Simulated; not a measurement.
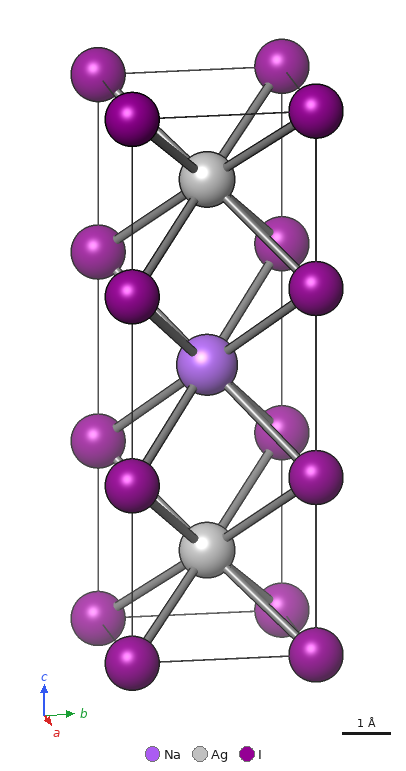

Structure drawing (ball-and-stick), viewed slightly off an axis. Atoms at the boundary of the conventional unit cell (the box) are drawn once for each face, edge or corner they touch. Cell: a = 3.92 Å, b = 3.92 Å, c = 11.75 Å, α = 90.00°, β = 90.00°, γ = 90.00°.

Provenance: a random cell made by a generator, so it need not be a real form of the compound. Earlier steps of the study may have refined or changed the cell and positions. It was the input of a calculation with the program.

What structure is drawn here?

The compound is NaAg2I3. The lattice is primitive tetragonal and the space group P4/mmm (No. 123). The cell holds 6 atoms (1 Na, 2 Ag, 3 I), Z = 1. The neighbours of Na are eight I in a cubic arrangement at about 3.4 Å. About every Ag there are eight I in a cubic arrangement at about 3.3 to 3.4 Å. I takes two kinds of site: 2g with four Na and four Ag in a cubic arrangement (about 3.4 Å to Na, 3.4 Å to Ag); 1a with eight Ag in a cubic arrangement at about 3.3 Å. With all bonds counted the structure is a three-dimensional framework. Leaving out the bonds to Na, what remains is Ag2I3 layers parallel to (001).

Results below were computed with an electronic-structure code, DFT PBE, scalar-relativistic, plane waves, PAW; the settings were a kinetic-energy cutoff of 420 eV, a 10×10×4 mesh of k-points, Gaussian smearing of 0.02 eV, no spin polarisation.

Does it come out as a metal, or with a gap?

A semiconductor at this level, with a gap of 0.52 eV, indirect.

Give the Bader charge of each element.

Na +0.86 e; Ag +0.43 e; I -0.66 to -0.42 e.

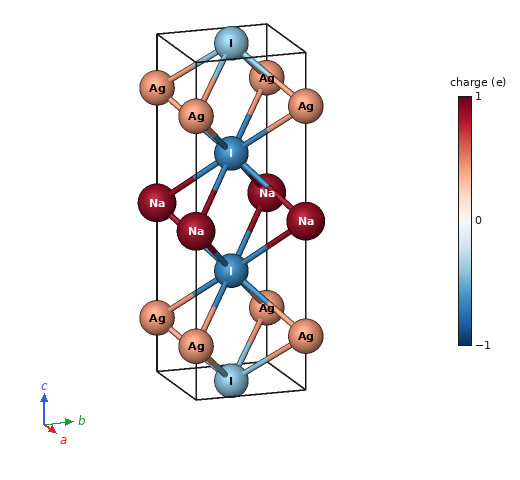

The atoms coloured by those charges. The run's cell of 6 atoms is drawn, so axes and origin can differ from the first picture.

Are forces and stress small enough to call this relaxed?

Yes. All forces vanish to within 0.01 eV/Å. The pressure is 0.0 GPa, close to zero.

Cost: the PBE single point behind this (6 atoms in its input) took 2.4 min of wall time on one thread of Arm Neoverse V2, with a peak memory of 1.1 GiB. The command was `dft run input.yaml --threads 1 --pin off --max-ram 2560MiB --backend cpu --events-out ev --progress --plain --runs-dir out`. The host was shared, and the program was a development build.
